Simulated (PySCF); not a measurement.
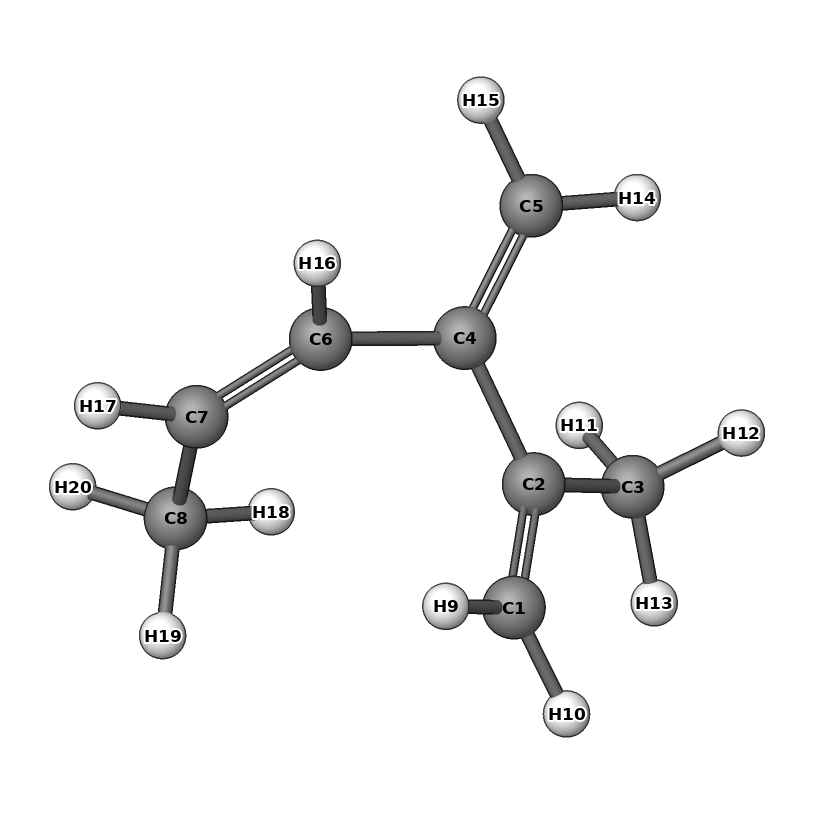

The questions are on isotropic NMR shieldings of the H atoms. The computed structure is the end point of a GFN2-xTB optimisation. No frequency run is at hand to confirm it as a minimum. Properties computed with GIAO PBE0/pcSseg-1 NMR shielding, non-relativistic, gas phase (PySCF 2.14.0).

List the isotropic NMR shieldings of the H atoms.

| atom | σ (ppm) |
| --- | --- |
| H9 | 26.25 |
| H10 | 26.29 |
| H11 | 29.85 |
| H12 | 29.20 |
| H13 | 29.70 |
| H14 | 26.29 |
| H15 | 26.42 |
| H16 | 25.12 |
| H17 | 25.80 |
| H18 | 29.94 |
| H19 | 30.21 |
| H20 | 30.13 |

The PBE0/pcSseg-1 NMR shielding run behind this (20 atoms in its input) took 2.3 min of wall time on one thread (processor not recorded).
